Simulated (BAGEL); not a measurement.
# doublet [Ge2H6]+: levels of theory compared

Wanted: a comparison of 5 runs (UHF/3-21G, ROHF/6-31G*, UHF/6-31G*, ROHF/def2-SVP, UHF/def2-SVP) of doublet [Ge2H6]+. 

The results are computed with BAGEL 1.2.2.

### 1 Starting point

The species is [Ge2H6]+ (8 atoms), meant as a doublet with charge +1. As SMILES of the parent species, `[H][Ge]([H])([H])[GeH3]`. Geometry: a GFN2-xTB relaxation, a rough one for these elements and not checked as a minimum. That shape belongs to the parent species and isn't relaxed for this state.

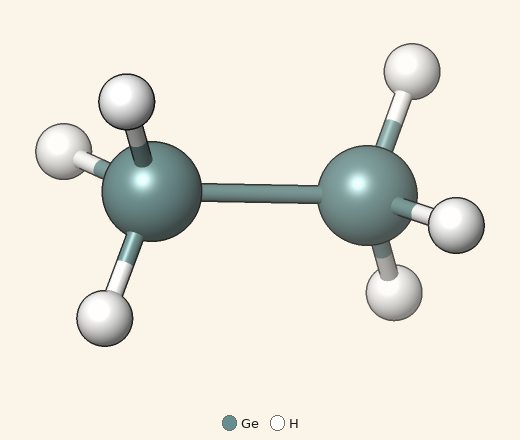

The structure, seen from a chosen angle (germanium teal, hydrogen white).

### 2 The energy at UHF/3-21G (density fitting with qzvpp-jkfit) (run 1)

input.json

```json
{ "bagel" : [

{
  "title" : "molecule",
  "basis" : "3-21g",
  "df_basis" : "qzvpp-jkfit",
  "angstrom" : true,
  "geometry" : [
    { "atom" : "Ge", "xyz" : [   -0.003060,    0.007410,   -1.181420 ] },
    { "atom" : "Ge", "xyz" : [    0.002720,   -0.006290,    1.181150 ] },
    { "atom" : "H", "xyz" : [    0.802050,    1.112210,    1.775620 ] },
    { "atom" : "H", "xyz" : [    0.577430,   -1.264360,    1.754610 ] },
    { "atom" : "H", "xyz" : [   -1.366140,    0.120300,    1.775810 ] },
    { "atom" : "H", "xyz" : [    1.373270,   -0.009620,   -1.772570 ] },
    { "atom" : "H", "xyz" : [   -0.675890,    1.213330,   -1.760140 ] },
    { "atom" : "H", "xyz" : [   -0.710380,   -1.172980,   -1.773050 ] }
  ]
},
{
  "title" : "uhf",
  "charge" : 1,
  "nopen" : 1
},
{
  "title" : "print",
  "file" : "orbitals.molden",
  "orbitals" : true
}

]}
```

Run with:

```sh
$ BAGEL_NUM_THREADS=1 BAGEL input.json > input.out
```

The log of the run:

```text
* using 1 threads per process

  ===============================================================
  ===============================================================

  *** Geometry ***

  { "atom" : "Ge", "xyz" : [     -0.005783,      0.014003,     -2.232560 ] },
  { "atom" : "Ge", "xyz" : [      0.005140,     -0.011886,      2.232050 ] },
  { "atom" : "H", "xyz" : [      1.515655,      2.101772,      3.355436 ] },
  { "atom" : "H", "xyz" : [      1.091185,     -2.389294,      3.315732 ] },
  { "atom" : "H", "xyz" : [     -2.581630,      0.227334,      3.355795 ] },
  { "atom" : "H", "xyz" : [      2.595104,     -0.018179,     -3.349672 ] },
  { "atom" : "H", "xyz" : [     -1.277247,      2.292861,     -3.326183 ] },
  { "atom" : "H", "xyz" : [     -1.342424,     -2.216611,     -3.350579 ] },

  Number of auxiliary basis functions:      640

  Since a DF basis is specified, we compute 2- and 3-index integrals:
    o Being stored without compression. Storage requirement is 0.016 GB

  Number of basis functions:       56
  Number of electrons      :       70

    * METHOD: MOLECULE                             0.30

  *** Open-shell HF ***

  === Nuclear Repulsion ===
   330.9218125690

      * DIIS with orbital gradients will be used.

  === UHF iteration (3-21g) ===
      0      -4133.65610736          0.01678985           0.19
      1      -4133.72285463          0.00491401           0.19
      2      -4133.72572557          0.00088753           0.19
      3      -4133.72592761          0.00032958           0.19
      4      -4133.72594846          0.00006648           0.19
      5      -4133.72595010          0.00000551           0.19
      6      -4133.72595019          0.00000160           0.19
      7      -4133.72595021          0.00000104           0.19
      8      -4133.72595023          0.00000038           0.19
      9      -4133.72595023          0.00000013           0.19
     10      -4133.72595023          0.00000009           0.19
     11      -4133.72595023          0.00000004           0.19
     12      -4133.72595023          0.00000002           0.19
     13      -4133.72595023          0.00000001           0.19
     14      -4133.72595023          0.00000001           0.19
    * SCF iteration converged.

    * S^2 (UHF) is 0.7540

    * Permanent dipole moment:
           (   -0.000041,    -0.000412,     0.000665) a.u.

    * METHOD: UHF                                  3.02

    * METHOD: PRINT                                0.01

  ===============================================================
```

Wall time 3.6 s (1 thread of Arm Neoverse V2, shared host); peak memory 0.12 GiB.

### 3 The energy at ROHF/6-31G(d) (density fitting with qzvpp-jkfit, spherical functions) (run 2)

calc.json

```json
{ "bagel" : [

{
  "title" : "molecule",
  "basis" : "6-31gs.json",
  "df_basis" : "qzvpp-jkfit",
  "angstrom" : true,
  "geometry" : [
    { "atom" : "Ge", "xyz" : [      -0.003060,       0.007410,      -1.181420 ] },
    { "atom" : "Ge", "xyz" : [       0.002720,      -0.006290,       1.181150 ] },
    { "atom" : "H", "xyz" : [       0.802050,       1.112210,       1.775620 ] },
    { "atom" : "H", "xyz" : [       0.577430,      -1.264360,       1.754610 ] },
    { "atom" : "H", "xyz" : [      -1.366140,       0.120300,       1.775810 ] },
    { "atom" : "H", "xyz" : [       1.373270,      -0.009620,      -1.772570 ] },
    { "atom" : "H", "xyz" : [      -0.675890,       1.213330,      -1.760140 ] },
    { "atom" : "H", "xyz" : [      -0.710380,      -1.172980,      -1.773050 ] }
  ]
},

{ "title" : "rohf", "charge" : 1, "nopen" : 1 },

{ "title" : "print", "file" : "orbitals.molden", "orbitals" : true }

]}
```

The basis set 6-31G* is read from a file made from the Basis Set Exchange's data (not shown).

Run with:

```sh
$ BAGEL_NUM_THREADS=1 BAGEL calc.json > calc.out
```

The log of the run:

```text
* using 1 threads per process

  ===============================================================
  ===============================================================

  *** Geometry ***

  { "atom" : "Ge", "xyz" : [     -0.005783,      0.014003,     -2.232560 ] },
  { "atom" : "Ge", "xyz" : [      0.005140,     -0.011886,      2.232050 ] },
  { "atom" : "H", "xyz" : [      1.515655,      2.101772,      3.355436 ] },
  { "atom" : "H", "xyz" : [      1.091185,     -2.389294,      3.315732 ] },
  { "atom" : "H", "xyz" : [     -2.581630,      0.227334,      3.355795 ] },
  { "atom" : "H", "xyz" : [      2.595104,     -0.018179,     -3.349672 ] },
  { "atom" : "H", "xyz" : [     -1.277247,      2.292861,     -3.326183 ] },
  { "atom" : "H", "xyz" : [     -1.342424,     -2.216611,     -3.350579 ] },

  Number of auxiliary basis functions:      640

  Since a DF basis is specified, we compute 2- and 3-index integrals:
    o Being stored without compression. Storage requirement is 0.030 GB

  Number of basis functions:       76
  Number of electrons      :       70

    * METHOD: MOLECULE                             0.41

  *** Open-shell HF ***

  === Nuclear Repulsion ===
   330.9218125690

      * DIIS with orbital gradients will be used.

  === ROHF iteration (6-31gs.json) ===
      0      -4153.17198845          0.01541230           0.27
      1      -4153.23773318          0.00761958           0.27
      2      -4153.24378096          0.00368678           0.27
      3      -4153.24508791          0.00114846           0.27
      4      -4153.24537494          0.00032243           0.28
      5      -4153.24545057          0.00008606           0.27
      6      -4153.24547517          0.00000868           0.27
      7      -4153.24548267          0.00000312           0.27
      8      -4153.24548309          0.00000163           0.27
      9      -4153.24548310          0.00000056           0.27
     10      -4153.24548311          0.00000017           0.27
     11      -4153.24548311          0.00000004           0.27
     12      -4153.24548311          0.00000001           0.27
     13      -4153.24548311          0.00000001           0.27
    * SCF iteration converged.

    * S^2 (ROHF) is 0.7500

    * Permanent dipole moment:
           (   -0.000148,    -0.000071,     0.000629) a.u.

    * METHOD: ROHF                                 4.08

    * METHOD: PRINT                                0.01

  ===============================================================
```

It took 4.8 s on 1 thread of Arm Neoverse V2, shared host; peak memory 0.15 GiB.

Runs 3 to 4 aren't shown in full; the table further down has their settings and results.

### 4 The energy at UHF/def2-SVP (density fitting with qzvpp-jkfit) (run 5)

input.json

```json
{ "bagel": [

{
  "title": "molecule",
  "basis": "svp",
  "df_basis": "qzvpp-jkfit",
  "angstrom": true,
  "geometry": [
    { "atom": "Ge", "xyz": [   -0.003060,    0.007410,   -1.181420 ] },
    { "atom": "Ge", "xyz": [    0.002720,   -0.006290,    1.181150 ] },
    { "atom": "H", "xyz": [    0.802050,    1.112210,    1.775620 ] },
    { "atom": "H", "xyz": [    0.577430,   -1.264360,    1.754610 ] },
    { "atom": "H", "xyz": [   -1.366140,    0.120300,    1.775810 ] },
    { "atom": "H", "xyz": [    1.373270,   -0.009620,   -1.772570 ] },
    { "atom": "H", "xyz": [   -0.675890,    1.213330,   -1.760140 ] },
    { "atom": "H", "xyz": [   -0.710380,   -1.172980,   -1.773050 ] }
  ]
},
{
  "title": "uhf",
  "charge": 1,
  "nopen": 1
},
{
  "title": "print",
  "file": "orbitals.molden",
  "orbitals": true
}

]}
```

Run with:

```sh
$ BAGEL_NUM_THREADS=1 BAGEL input.json > input.out
```

The log of the run:

```text
* using 1 threads per process

  ===============================================================
  ===============================================================

  *** Geometry ***

  { "atom" : "Ge", "xyz" : [     -0.005783,      0.014003,     -2.232560 ] },
  { "atom" : "Ge", "xyz" : [      0.005140,     -0.011886,      2.232050 ] },
  { "atom" : "H", "xyz" : [      1.515655,      2.101772,      3.355436 ] },
  { "atom" : "H", "xyz" : [      1.091185,     -2.389294,      3.315732 ] },
  { "atom" : "H", "xyz" : [     -2.581630,      0.227334,      3.355795 ] },
  { "atom" : "H", "xyz" : [      2.595104,     -0.018179,     -3.349672 ] },
  { "atom" : "H", "xyz" : [     -1.277247,      2.292861,     -3.326183 ] },
  { "atom" : "H", "xyz" : [     -1.342424,     -2.216611,     -3.350579 ] },

  Number of auxiliary basis functions:      640

  Since a DF basis is specified, we compute 2- and 3-index integrals:
    o Being stored without compression. Storage requirement is 0.045 GB

  Number of basis functions:       94
  Number of electrons      :       70

    * METHOD: MOLECULE                             0.43

  *** Open-shell HF ***

  === Nuclear Repulsion ===
   330.9218125690

      * DIIS with orbital gradients will be used.

  === UHF iteration (svp) ===
      0      -4153.22871734          0.01603069           0.40
      1      -4153.30123158          0.00614541           0.37
      2      -4153.30743765          0.00282320           0.38
      3      -4153.30857783          0.00083147           0.37
      4      -4153.30879461          0.00018419           0.37
      5      -4153.30881025          0.00005553           0.37
      6      -4153.30881290          0.00000792           0.37
      7      -4153.30881303          0.00000298           0.38
      8      -4153.30881306          0.00000153           0.37
      9      -4153.30881307          0.00000099           0.35
     10      -4153.30881308          0.00000030           0.34
     11      -4153.30881308          0.00000016           0.35
     12      -4153.30881308          0.00000006           0.35
     13      -4153.30881308          0.00000003           0.37
     14      -4153.30881308          0.00000002           0.36
     15      -4153.30881308          0.00000001           0.36
     16      -4153.30881308          0.00000000           0.35
    * SCF iteration converged.

    * S^2 (UHF) is 0.7569

    * Permanent dipole moment:
           (   -0.000199,    -0.000016,     0.000642) a.u.

    * METHOD: UHF                                  6.56

    * METHOD: PRINT                                0.02

  ===============================================================
```

Run time: 7.2 s. Hardware: 1 thread of Arm Neoverse V2, shared host; peak memory 0.18 GiB.

### 5 The series

| run | level | energy (Eh) | ⟨S²⟩ | wall time |
| --- | --- | --- | --- | --- |
| 1 | UHF/3-21G (density fitting with qzvpp-jkfit) | -4133.725950 | 0.754 | 3.6 s |
| 2 | ROHF/6-31G* (density fitting with qzvpp-jkfit, spherical functions) | -4153.245483 | 0.750 | 4.8 s |
| 3 | UHF/6-31G* (density fitting with qzvpp-jkfit, spherical functions) | -4153.247522 | 0.756 | 5.4 s |
| 4 | ROHF/def2-SVP (density fitting with qzvpp-jkfit) | -4153.306575 | 0.750 | 5.7 s |
| 5 | UHF/def2-SVP (density fitting with qzvpp-jkfit) | -4153.308813 | 0.757 | 7.2 s |

### 6 Outcome

| quantity | value |
| --- | --- |
| run 5: total energy | -4153.30881 Eh |
| run 5: ⟨S²⟩ | 0.757 |

Over the runs the total energy spans 532.877 eV. All runs together took 27 s, the longest 7.2 s.
